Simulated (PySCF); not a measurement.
AlNH₄: single-point calculation

- system: AlNH₄ (AlH2(NH2))
- method: CCSDT(Q)/STO-6G, RHF (PySCF 2.14.0)

The geometry comes from this level: GFN2-xTB.

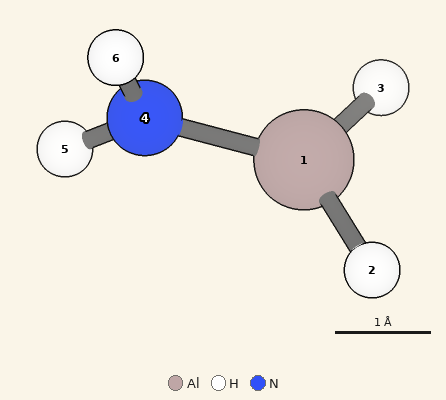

**Figure 1.** The structure (ball-and-stick view, seen at a tilt; atoms are numbered from 1 in the order of the input). Sticks mark near contacts.

**Input file (input.py)**
```python
from pyscf import gto, scf, cc

mol = gto.M(
    atom='start.xyz',
    verbose=3,
    spin=0,
    basis='sto-6g',
    max_memory=1860,
)

myscf = scf.RHF(mol)
myscf.conv_tol = 1e-10
myscf.kernel()
if not myscf.converged:
    myscf = myscf.newton().run(myscf.mo_coeff, myscf.mo_occ)

mycc = cc.CCSDT(myscf, frozen=6)
mycc.kernel()
e_bracket, e_q = mycc.ccsdt_q()
etot = mycc.e_tot + e_q
print(f'total energy: {etot:.8f} hartree')
```

**File start.xyz**
```
6

Al     0.411220     0.709780     0.004090
H      1.951140     0.754090     0.040220
H     -0.317540     2.068550    -0.020570
N     -0.477760    -0.827010    -0.006690
H     -0.803830    -1.337930    -0.819770
H     -0.763230    -1.367490     0.802720
```

Run as:
```bash
OMP_NUM_THREADS=1 python input.py
```

**Output**
```
converged SCF energy = -297.577776411953
_make_eris_incore_RCCSDT

WARN: A large `blksize` is being used, which may cause large memory consumption
      for storing contraction intermediates. If memory is sufficient, consider using
      `pyscf.cc.rccsdt_highm.RCCSDT` instead.

WARN: A large `blksize_oovv` is being used, which may cause large memory consumption
      for storing contraction intermediates. If memory is sufficient, consider using
      `pyscf.cc.rccsdt_highm.RCCSDT` instead.

WARN: A large `blksize_oooo` is being used, which may cause large memory consumption
      for storing contraction intermediates. If memory is sufficient, consider using
      `pyscf.cc.rccsdt_highm.RCCSDT` instead.

RCCSDT converged
E(RCCSDT) = -297.6741586175983   E_corr = -0.09638220564486662
E_corr(same-spin) = -0.006033095386295
E_corr(oppo-spin) = -0.0903491102585716
_make_eris_incore_RCCSDT
total energy: -297.67418284 hartree
```

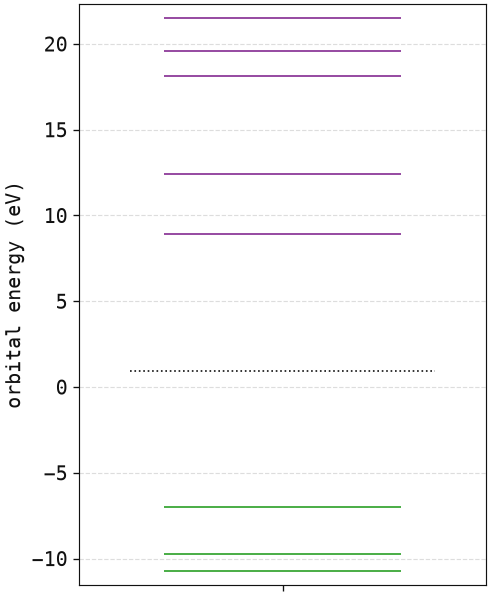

**Figure 2.** Orbital energies near the frontier (SCF reference); the dotted line parts filled from empty levels, and levels within 0.02 eV of each other stand side by side. Highest filled −7.02 eV, lowest empty 8.91 eV, 15.93 eV apart.

**Key numbers**

```json
{"quantity": "outcome", "value": "converged"}
{"quantity": "total energy", "value": "−297.674183 hartree"}
{"quantity": "SCF energy", "value": "−297.577776 hartree"}
{"quantity": "correlation energy", "value": "−0.096406 hartree"}
{"quantity": "basis functions", "value": "18"}
{"quantity": "T1 diagnostic", "value": "0.007"}
{"quantity": "HOMO of the SCF reference", "value": "−7.02 eV"}
{"quantity": "LUMO of the SCF reference", "value": "8.91 eV"}
{"quantity": "hardware", "value": "1 thread of Arm Neoverse V1, 24 GiB of memory available, shared host"}
{"quantity": "wall time", "value": "1.7 s"}
{"quantity": "peak memory", "value": "0.11 GiB"}
```
